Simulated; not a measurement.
# Computing U for Ru in LiRuS2 in the alpha-NaFeO2 structure

Aim: see how the computed U of Ru in LiRuS2 in the alpha-NaFeO2 structure follows the conditions that the steps change.

Method: functionals named at each step; plane waves, U on orthogonalised atomic orbitals unless named otherwise, collinear spin, no spin–orbit coupling.

## Step 1: The starting structure

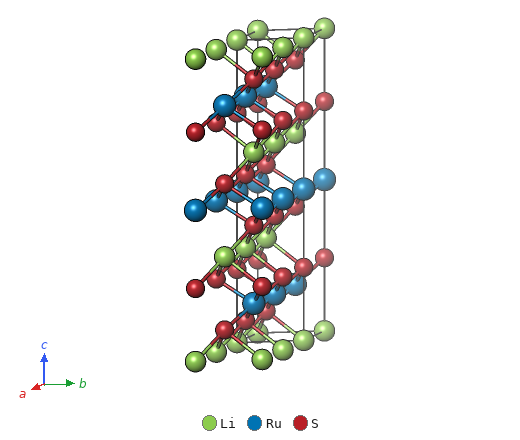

The cell as given, slightly off an axis (lithium green, ruthenium blue, sulfur red). 3×1×1 cells are drawn. This picture shows the conventional cell, with its axes. Bonds to atoms that aren't drawn are left out. Some periodic images of atoms are drawn too.

This cell was built for the study (alpha-NaFeO2 prototype, lattice guessed from radii), not taken from an experiment; the compound need not form in this structure.

The parent cell was relaxed beforehand under LDA with U = 2 eV on Ru d, ortho-atomic projectors, D3(BJ) dispersion, from parallel moments.

## Step 2: The magnetic state

The response depends on the magnetic state, so a state is chosen first, with a typed U.

3 starts were run under PBEsol with U = 1.96 eV on Ru d, ortho-atomic projectors; the lowest per atom is taken, and its run is shown. Energies are taken at zero occupation width.

The input, input.yaml:

```yaml
crystal:
  lattice:
    - [3.505112634, 2.023677722, 10.461520664]
    - [0.0, 2.023677722, 10.461520664]
    - [1.752556317, -1.011838862, 10.461520664]
  atoms:
    - { symbol: Li, position: [0.0, 0.0, 0.0] }
    - { symbol: Li, position: [0.5, 0.0, 0.0] }
    - { symbol: Ru, position: [0.75, 0.5, 0.5], spin: 2.0 }
    - { symbol: Ru, position: [0.25, 0.5, 0.5], spin: -2.0 }
    - { symbol: S, position: [0.879202734, 0.241594532, 0.241594532] }
    - { symbol: S, position: [0.379202734, 0.241594532, 0.241594532] }
    - { symbol: S, position: [0.620797266, 0.758405468, 0.758405468] }
    - { symbol: S, position: [0.120797266, 0.758405468, 0.758405468] }
magnetization:
  spin_polarized: true
kpoints:
  mp_grid: { grid: [9, 9, 9] }
hamiltonian:
  xc: pbesol
  hubbard:
    sites: [{ species: Ru, l: d, u_eff: 1.96 }]
    projectors: ortho-atomic
scf:
  occupations: { method: fermi_dirac, width: 0.05 }
output:
  eigenvalues: true
```

Started as:

```
> dft run input.yaml --threads 4 --pin off --max-ram 8192MiB --backend cpu --events-out ev --progress --plain --runs-dir out
```

Numbers of over 12 decimals in the logs are rounded to 6 here.

The log of the run:

```text
basis.fft_grid_basis auto: the FFT boxes are laid along the combinations [[1, 0, -1], [0, 1, -1], [0, 0, 1]] of the cell's own vectors, 3.505, 3.505 and 10.655 Å long. The dense box has 24×24×72 points. Along the cell's own vectors, as sized, it would have 75×72×72, 9.38 times as many. Of the 12 symmetry operations that the crystal satisfies within crystal.symmetry.tolerance (time reversal apart; of a slab, those tha [...]
Engine: dft, aarch64-unknown-linux-gnu
Pseudopotentials: kind: paw
Pseudopotential: Li, paw, valence charge 3, recommended cutoff 420 eV (normal), Li.paw
Pseudopotential: Ru, paw, valence charge 16, recommended cutoff 420 eV (normal), Ru.paw
Pseudopotential: S, paw, valence charge 6, recommended cutoff 420 eV (normal), S.paw
Functional definition: PBEsol
  exchange = pbesol_x
  correlation = pbesol_c
Crystal: 8 atoms, lattice volume = 111.309 Å³
Basis set: ecut = 420 eV, 2165 PW (Γ), FFT grids on a1−a3, a2−a3, a3
Bands: 41, of which v1, the nominal top of the filled ones, is band 31 counted from 1 (30 counted from 0)
Symmetry: 12 space group operations
Space group: R-3m (ITA 166), of the structure as read, at distance tolerance 4.8e-5 Å
Magnetic group: BNS 166.102 (UNI 1332), of the structure as read, at distance tolerance 4.8e-5 Å
k-points: 85 of 729
Non-local potential: Li, projectors of the file, l = 0: 3, l = 1: 2, l = 2: 1
Non-local potential: Ru, projectors of the file, l = 0: 3, l = 1: 2, l = 2: 2, l = 3: 1
Non-local potential: S, projectors of the file, l = 0: 2, l = 1: 2, l = 2: 2
[...]
Spin contamination: 0.1224 ħ² per cell (⟨S²⟩ above its minimum at these occupations)
Per-site moments (μB) at R_I (Å): [(2.377601253283114e-18, 1.024437), (-3.1179625008625305e-18, 1.024437), (0.176309, 0.965440), (-0.176309, 0.965440), (-0.026930, 0.965440), (0.026930, 0.965440), (-0.026930, 0.965440), (0.026930, 0.965440)]
Free energy (F): -15580.334332 eV
Harris-Foulkes:  -15580.334332 eV  (|F-HF|=9.09e-12)
Internal energy: -15580.290094 eV  (E = F + TS)
E sigma→0 (E₀):  -15580.312213 eV
Entropy (-TS):   -0.044237 eV (-5.530 meV/atom)
Fermi energy:    11.143065 eV
--- Per-component energies (eV) ---
  E_band       = -495.133674
  E_kinetic    = 1519.791877
  E_local      = -5166.322837  (includes V_loc(G=0)·N_el)
  E_nonlocal   = 742.914999
  E_hartree    = 1885.831940
  E_xc         = -791.310471
  E_vxc        = -863.330912  (∫ρ·V_xc dr)
  E_hubbard    = 3.216168  (on-site DFT+U / exact-exchange correction)
  E_vhub       = -7.896548  (the Hubbard potential's part of the band-sum identity)
  E_paw        = -9177.740769  (= ΣΔE_a)
  E_vpaw       = -491.953120  (= ΣTr[D̂ρ^β])
  E_aug_tail   = -0.000373  (compensation charges beyond the density's cutoff)
  E_ewald      = -4597.425017
  E_core_change = 0.754389  (= ΣΔE_core)
  E_smearing   = -0.044237  (= −TS)
  E_closure    = -0.000000  (closes the sum)
  Σ components = -15580.334332   (vs F -15580.334332, Δ=0.00e0)
--- Band table (eV; the first three rows and the last of 170) ---
  k-point 0 ↑: bands = [... 27 lower, 10.2947, 10.2947, 10.7519, 10.9267, 11.3306, 14.3991, 14.3991, 14.4731, ... 6 higher]
  k-point 1 ↑: bands = [... 27 lower, 10.4168, 10.6782, 10.8116, 11.2050, 11.6779, 13.4342, 13.9454, 14.1000, ... 6 higher]
  k-point 2 ↑: bands = [... 27 lower, 10.4452, 10.6531, 11.0154, 11.3628, 11.6436, 13.2708, 13.4059, 13.6444, ... 6 higher]
  k-point 84 ↓: bands = [... 27 lower, 10.1644, 10.2150, 10.2150, 11.2436, 11.4064, 14.3809, 14.3809, 14.4510, ... 6 higher]
Occupation matrices written to <dir>
[key lines of the parts left out:]
SCF converged after 18 iterations
Magnetization: 0.0000 μB (31.0000 up, 31.0000 down)
```

Wall time 12 s (4 threads of Arm Neoverse V1, shared host); peak memory 0.88 GiB; 47 s of CPU time.

Reading the cycles: dr2 is the Hartree energy of the density residual (eV), the measure of convergence; HF is the Harris–Foulkes estimate of the energy, which meets the free energy F at convergence.

```csv
start,atoms,final state,energy (meV an atom)
parallel +,4,non-magnetic,0.3
"compensated q=(0,0,1/2) +−",8,non-magnetic,0.2
"compensated q=(1/2,1/2,1/2) +−",8,antiferromagnetic,0.0
```

Spin moment in the sphere by atom:

```csv
atom,spin moment in the sphere (μB)
Li1,0.000
Li2,0.000
Ru3,0.176
Ru4,-0.176
S5,-0.027
S6,0.027
S7,-0.027
S8,0.027
```

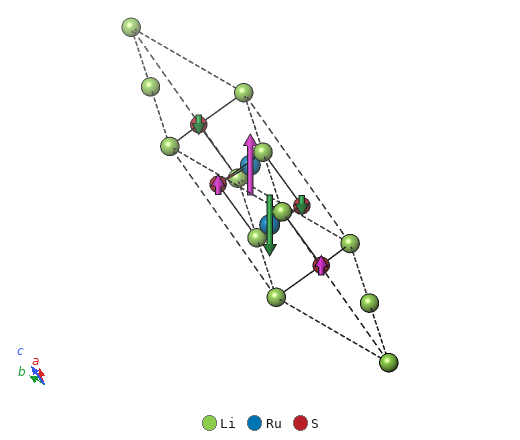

Spin moment in the sphere as arrows, the longest 0.176 μB. Up and down stand for the sign. Arrows give size and sign along the axis of quantisation, drawn up and down the page. Each arrow also spans its atom, so small moments look longer than they are. The two directions have two colours. Bonds to atoms that aren't drawn are left out. Some periodic images of atoms are drawn too.

Spin density of the compensated q=(0,0,1/2) +− start:

## Step 3: PBE, q-mesh 2×2×2, from U = 6 eV

The response is now measured on a state that already has a U. Where the value that comes out equals the one put in, U is self-consistent.

input.yaml: that of step 2 with these lines changed.

```diff
@@ -8,4 +8,4 @@
     - { symbol: Li, position: [0.5, 0.0, 0.0] }
-    - { symbol: Ru, position: [0.75, 0.5, 0.5], spin: 2.0 }
-    - { symbol: Ru, position: [0.25, 0.5, 0.5], spin: -2.0 }
+    - { symbol: Ru, position: [0.75, 0.5, 0.5], spin: 0.5 }
+    - { symbol: Ru, position: [0.25, 0.5, 0.5], spin: -0.5 }
     - { symbol: S, position: [0.879202734, 0.241594532, 0.241594532] }
@@ -17,8 +17,9 @@
 kpoints:
-  mp_grid: { grid: [9, 9, 9] }
+  mp_grid: { grid: [6, 6, 6] }
 hamiltonian:
-  xc: pbesol
+  xc: pbe
   hubbard:
-    sites: [{ species: Ru, l: d, u_eff: 1.96 }]
+    sites: [{ species: Ru, l: d, u_eff: linear-response, starting_u: 6.0 }]
     projectors: ortho-atomic
+    lr: { qmesh: [2, 2, 2] }
 scf:
```

The log of the run:

```text
[...]
davidson cushion auto → off  (block headroom 9 ≥ Hubbard manifold empty extent 3; pin scf.eigensolver.cushion to override)
LR-U cycle 1: input U_eff = [6.000, 6.000] eV
Crystal: 8 atoms, lattice volume = 111.309 Å³
Basis set: ecut = 420 eV, 2165 PW (Γ), FFT grids on a1−a3, a2−a3, a3
Bands: 40, of which v1, the nominal top of the filled ones, is band 31 counted from 1 (30 counted from 0)
Symmetry: 12 space group operations
[...]
k-points: 32 of 216
[...]
Starting moments: Σ|m| = 1 μB on 2 of 8 sites
[...]
iter 1 solved again at ethr=1.36e-3 eV; its pass at ethr=1.00e-1 eV (dr2=8.41e-1 eV) is discarded
[...]
SCF iter  15: F=—  HF=-15769.899978 eV  |F-HF|=—  |Δ(HF+E_count)|=   3.57e-3  Δρ=1.41e-3 (↑1.41e-3 ↓1.41e-3)  dr2=2.23e-4  dr2_m=1.83e-3  M=0.000 μB ∫|m|=1.039 μB  β_m=0.30  ethr=1.43e-6  ⟨swp⟩=2.8  Hψ=2335  notcnv=0  defer=1
[...]
spin-set hold released at iteration 15 (site moments' squared step at or under half its running peak, from the soft ceiling on): the magnetisation degrees of freedom join the quasi-Newton model from the next iteration; the mixer history was flushed
SCF iter  16: F=—  HF=-15769.902487 eV  |F-HF|=—  |Δ(HF+E_count)|=   2.51e-3  Δρ=1.26e-3 (↑1.26e-3 ↓1.26e-3)  dr2=1.79e-4  dr2_m=1.44e-3  M=0.000 μB ∫|m|=1.022 μB  β_m=0.40  ethr=3.59e-7  ⟨swp⟩=3.0  Hψ=2586  notcnv=0  defer=1
[...]
SCF iter  26: F=-15769.908823 eV  HF=-15769.908823 eV  |F-HF|=0.00e0  |Δ(HF+E_count)|=  1.09e-10  Δρ=5.03e-8 (↑5.03e-8 ↓5.03e-8)  dr2=8.95e-12  dr2_m=9.77e-13  M=0.000 μB ∫|m|=0.882 μB  ethr=1.00e-12 (applied; sched 1.00e-12)  ⟨swp⟩=2.8  Hψ=2330  notcnv=0
SCF 1 converged in 26 iterations: F = -15769.908823 eV  dr2 = 8.95e-12
[...]
LR-U reference ψ shed before the perturbed-orbit SCFs — 0.08 GiB of wavefunction and exchange-operator storage released
NSCF: frozen V_eff on 32 k-points
[...]
DFPT response loops at q = (0, 0, -0.5) (fractional): preconditioner auto → Kerker (q_TF=auto, 2.475 Å⁻¹) (partly filled bands, converged f_vac=0.000); β = 1.00, the filter's whole step (`scf.mixing.beta` (0.30) is not read by the response loops under this deck's `scf.mixing.preconditioner`; to damp them name `kerker` or `kerker_dos`, under which they read `scf.mixing.beta`, and type it under 1.00, their step now; both keys bind the ground state too); Broyden in place of MSR1
[...]
LR-U cycle 1: largest |computed − input| of the U and V asked for = 1.7837 eV
LR-U result after 1 cycle(s), on the 2×2×2 q mesh at shift [0, 0, 0]:
  orbit [2]: n₀ = 7.3572, χ₀ = -0.6297 eV⁻¹, χ = -0.1723 eV⁻¹, U = 4.216 eV, projected Ū = 4.216 eV over the magnetic orbit of site 2 (written back: yes)
[...]
q = [0.0000, 0.0000, 0.0000], weight 0.1250: sites [2] shifted on 32 pairs of k-points with 40 bands, 7 passes, the loops' stops and last bands leave some 6.3e-5 eV⁻¹ in χ
[...]
SCF 2 converged in 24 iterations: F = -15772.532735 eV  dr2 = 1.24e-10
SCF converged after 24 iterations
Magnetization: 0.0000 μB (31.0000 up, 31.0000 down)
Absolute magnetization: 1.0618 μB (∫|ρ↑−ρ↓|, with the PAW one-centre terms)
[...]
Per-site moments (μB) at R_I (Å): [(-1.0618179751434494e-17, 1.024437), (9.478773738659444e-18, 1.024437), (0.300167, 0.965440), (-0.300167, 0.965440), (-0.057164, 0.965440), (0.057164, 0.965440), (-0.057164, 0.965440), (0.057164, 0.965440)]
Free energy (F): -15772.532735 eV
[...]
Internal energy: -15772.498135 eV  (E = F + TS)
E sigma→0 (E₀):  -15772.515435 eV
Entropy (-TS):   -0.034600 eV (-4.325 meV/atom)
Fermi energy:    10.850289 eV
[...]
--- Band table (eV; the first three rows and the last of 64) ---
  k-point 0 ↑: bands = [... 27 lower, 10.3572, 10.3572, 10.4291, 10.8069, 11.3523, 14.5049, 14.5049, 14.6491, ... 5 higher]
  k-point 1 ↑: bands = [... 27 lower, 10.3908, 10.5886, 10.7516, 11.0449, 11.7228, 13.3626, 13.7807, 14.0257, ... 5 higher]
  k-point 2 ↑: bands = [... 27 lower, 9.9188, 9.9962, 10.4376, 10.5070, 11.1086, 13.7401, 13.9725, 14.1800, ... 5 higher]
  k-point 31 ↓: bands = [... 27 lower, 10.2199, 10.2782, 10.2782, 10.8744, 11.4772, 14.4897, 14.4897, 14.6229, ... 5 higher]
Occupation matrices written to <dir>
```

The job ended after 1.7 min (4 threads; peak memory 1.3 GiB; 6.5 min of CPU time).

Bare and screened response, and U:

```csv
site,electrons,χ₀ (1/eV),χ (1/eV),U (eV)
Ru3,7.357,-0.6297,-0.1723,4.22
Ru4,7.357,-0.6297,-0.1723,4.22
```

For Ru3 the on-site elements alone give 1/χ₀ − 1/χ = 4.22 eV, the inverses of the full matrices 4.22 eV, and the program reports 4.22 eV. The state, moments and gap printed next belong to the closing SCF at this U.

Numbers from this step:

* magnetization: 0 μB
* final state: antiferromagnetic
* largest moment: 0.3 μB

U on Ru is 4.22 eV.

## Step 4: PBE, q-mesh 2×2×2, isotropic strain to volume × 1.08

A change of volume alters both the overlap and the screening, so U need not stay put.

The cell differs from that of the last finished run.

input.yaml: that of step 3 with these lines changed.

```diff
@@ -2,5 +2,5 @@
   lattice:
-    - [3.505112634, 2.023677722, 10.461520664]
-    - [0.0, 2.023677722, 10.461520664]
-    - [1.752556317, -1.011838862, 10.461520664]
+    - [3.5961949767, 2.0762641371, 10.7333692207]
+    - [0.0, 2.0762641371, 10.7333692207]
+    - [1.7980974884, -1.0381320696, 10.7333692207]
   atoms:
@@ -21,3 +21,3 @@
   hubbard:
-    sites: [{ species: Ru, l: d, u_eff: linear-response, starting_u: 6.0 }]
+    sites: [{ species: Ru, l: d, u_eff: linear-response }]
     projectors: ortho-atomic
```

The log of the run:

```text
[...]
LR-U cycle 1: input U_eff = [0.000, 0.000] eV
Crystal: 8 atoms, lattice volume = 120.213 Å³
Basis set: ecut = 420 eV, 2309 PW (Γ)
Bands: 40, of which v1, the nominal top of the filled ones, is band 31 counted from 1 (30 counted from 0)
Symmetry: 12 space group operations
[...]
k-points: 32 of 216
[...]
Starting moments: Σ|m| = 1 μB on 2 of 8 sites
[...]
SCF iter  17: F=-15779.784420 eV  HF=-15779.784420 eV  |F-HF|=7.28e-12  |Δ(HF+E_count)|=  1.82e-11  Δρ=4.26e-8 (↑4.26e-8 ↓4.26e-8)  dr2=6.25e-12  dr2_m=1.13e-12  M=0.000 μB ∫|m|=1.246 μB  ethr=1.20e-12 (applied; sched 1.00e-12)  ⟨swp⟩=2.4  Hψ=2316  notcnv=0
SCF 1 converged in 17 iterations: F = -15779.784420 eV  dr2 = 6.25e-12
[...]
LR-U cycle 1: largest |computed − input| of the U and V asked for = 3.8718 eV
LR-U result after 1 cycle(s), on the 2×2×2 q mesh at shift [0, 0, 0]:
[...]
SCF 2 converged in 24 iterations: F = -15773.525472 eV  dr2 = 8.03e-11
Symmetry: 4 space group operations
k-points: 68 of 216
[...]
Starting moments: Σ|m| = 1 μB on 2 of 8 sites; this step starts from the density that it was given
[...]
the translation (0.5, 0, 0) carries every atom to within crystal.symmetry.tolerance of an atom of its element with the starting moment reversed, but both spin channels are solved: the run starts from a saved state that isn't shown to keep it, or this solve from the single point that its walk made first
[...]
spin=Collinear: Resta preconditioning applied to the charge; magnetization (m = ρ↑ − ρ↓) channel mixes plain (no charge-response kernel on spin).
[...]
SCF 3 converged in 11 iterations: F = -15773.990403 eV  dr2 = 1.59e-9
[...]
SCF 4 converged in 2 iterations: F = -15773.990403 eV  dr2 = 4.34e-10
Symmetry: 2 space group operations
k-points: 112 of 216
[...]
SCF converged after 2 iterations
Stability not told: the SCF's own minimisation came to no verdict on its close; the lowest value that the minimisation read is 3.0e-2 (residual 6.3e-4): no lower mode is shown, and none is ruled out
Magnetization: -0.0000 μB (31.0000 up, 31.0000 down)
Absolute magnetization: 2.2745 μB (∫|ρ↑−ρ↓|, with the PAW one-centre terms)
[...]
Per-site moments (μB) at R_I (Å): [(-1.2537946782111775e-8, 1.051058), (-1.2537946795305514e-8, 1.051058), (0.829741, 0.990527), (-0.829741, 0.990527), (0.011587, 0.990527), (-0.011587, 0.990527), (0.011587, 0.990527), (-0.011587, 0.990527)]
Free energy (F): -15773.990403 eV
[...]
Internal energy: -15773.990401 eV  (E = F + TS)
E sigma→0 (E₀):  -15773.990402 eV
Entropy (-TS):   -0.000002 eV (-0.000 meV/atom)
Fermi energy:    10.422727 eV
[...]
--- Band table (eV; the first three rows and the last of 136) ---
  k-point 0 ↑: bands = [... 27 lower, 9.0555, 9.2550, 9.2550, 9.7591, 11.8199, 12.8808, 12.8808, 13.2246, ... 5 higher]
  k-point 1 ↑: bands = [... 27 lower, 9.1869, 9.3098, 9.4828, 9.7600, 11.7920, 12.0022, 12.4025, 12.4797, ... 5 higher]
  k-point 2 ↑: bands = [... 27 lower, 8.6729, 8.7273, 9.0929, 9.1388, 11.5118, 12.1859, 12.2042, 12.7832, ... 5 higher]
  k-point 67 ↓: bands = [... 27 lower, 9.1435, 9.1723, 9.1723, 9.3448, 11.8586, 12.8709, 12.8709, 13.2131, ... 5 higher]
Occupation matrices written to <dir>
```

Wall time 12 min (4 threads); peak memory 3 GiB; 48 min of CPU time.

Bare and screened response, and U:

```csv
site,electrons,χ₀ (1/eV),χ (1/eV),U (eV)
Ru3,7.193,-1.840,-0.2279,3.87
Ru4,7.193,-1.840,-0.2279,3.87
```

For Ru3 the on-site elements alone give 1/χ₀ − 1/χ = 3.84 eV, the inverses of the full matrices 3.86 eV, and the program reports 3.87 eV. The state, moments and gap printed next belong to the closing SCF at this U.

Numbers from this step:

- magnetization: 0 μB
- final state: antiferromagnetic
- largest moment: 0.83 μB

U on Ru is 3.87 eV. No earlier run differs from this one in a single respect, so no shift is read off.

The run warns that the state on which the response was measured is in doubt.

## Step 5: PBE, q-mesh 2×2×2, no spin

The response belongs to the state on which it is measured, so another spin state can give another U.

input.yaml, the sections that differ from step 4:

```yaml
crystal:
  lattice:
    - [3.505112634, 2.023677722, 10.461520664]
    - [0.0, 2.023677722, 10.461520664]
    - [1.752556317, -1.011838862, 10.461520664]
  atoms:
    - { symbol: Li, position: [0.0, 0.0, 0.0] }
    - { symbol: Li, position: [0.5, 0.0, 0.0] }
    - { symbol: Ru, position: [0.75, 0.5, 0.5] }
    - { symbol: Ru, position: [0.25, 0.5, 0.5] }
    - { symbol: S, position: [0.879202734, 0.241594532, 0.241594532] }
    - { symbol: S, position: [0.379202734, 0.241594532, 0.241594532] }
    - { symbol: S, position: [0.620797266, 0.758405468, 0.758405468] }
    - { symbol: S, position: [0.120797266, 0.758405468, 0.758405468] }
magnetization:
  spin_polarized: false
# kpoints, hamiltonian, scf, output: as in step 4
```

The log of the run:

```text
[...]
LR-U cycle 1: input U_eff = [0.000, 0.000] eV
Crystal: 8 atoms, lattice volume = 111.309 Å³
Basis set: ecut = 420 eV, 2165 PW (Γ), FFT grids on a1−a3, a2−a3, a3
Bands: 39, of which v1, the nominal top of the filled ones, is band 31 counted from 1 (30 counted from 0)
Symmetry: 24 space group operations
[...]
k-points: 32 of 216
[...]
k-point 0: bands = [... 27 lower, 10.3346, 10.3346, 10.5884, 10.7815, 11.0498, 14.5638, 14.5638, 14.6241, ... 4 higher]
  k-point 1: bands = [... 27 lower, 10.3893, 10.5838, 10.7172, 11.0967, 11.5065, 13.3973, 13.7967, 14.0628, ... 4 higher]
  k-point 2: bands = [... 27 lower, 9.9201, 10.0189, 10.3721, 10.6190, 10.8090, 13.7786, 14.0414, 14.1822, ... 4 higher]
  k-point 31: bands = [... 27 lower, 10.2307, 10.2307, 10.2307, 11.0931, 11.0931, 14.5727, 14.5727, 14.5727, ... 4 higher]
Occupation matrices written to <dir>
[key lines of the parts left out:]
SCF converged after 9 iterations
Free energy (F): -15772.253661 eV
Fermi energy:    10.775169 eV
```

The job ended after 53 s (4 threads; peak memory 0.87 GiB).

The response of each shell:

```csv
site,electrons,χ₀ (1/eV),χ (1/eV),U (eV)
Ru3 and 1 alike,7.260,-1.727,-0.2023,4.38
```

For Ru3 the on-site elements alone give 1/χ₀ − 1/χ = 4.36 eV, the inverses of the full matrices 4.36 eV, and the program reports 4.38 eV, after an interpolation towards a dense mesh that it makes on unshifted meshes and on single cells of several shells. The state, moments and gap printed next belong to the closing SCF at this U.

Read from the output:

| Quantity | Value |
| --- | --- |
| magnetization | 0 μB |
| final state | non-magnetic |

U on Ru is 4.38 eV. No earlier run differs from this one in a single respect, so no shift is read off.

Spin is switched off in this run, so a non-magnetic state is imposed, not found.

(Part 1 of 3 ends here.)

[Logs and program files are shortened in this print: banners, set-up blocks, solver, clock and traceback lines can be left out without a mark of their own.]

[Logs are printed without paths, hosts, clocks, repeated set-up lines and the standing remarks that a program may print on its own settings, such as how far it seeks lower states.]

[Hosts, paths, dates, database ids (printed as entryN), source tags and the programs' standing remarks are cut or masked in the printed files.]

[Where a cell is said to come from a database of computed structures, the database is the Materials Project.]
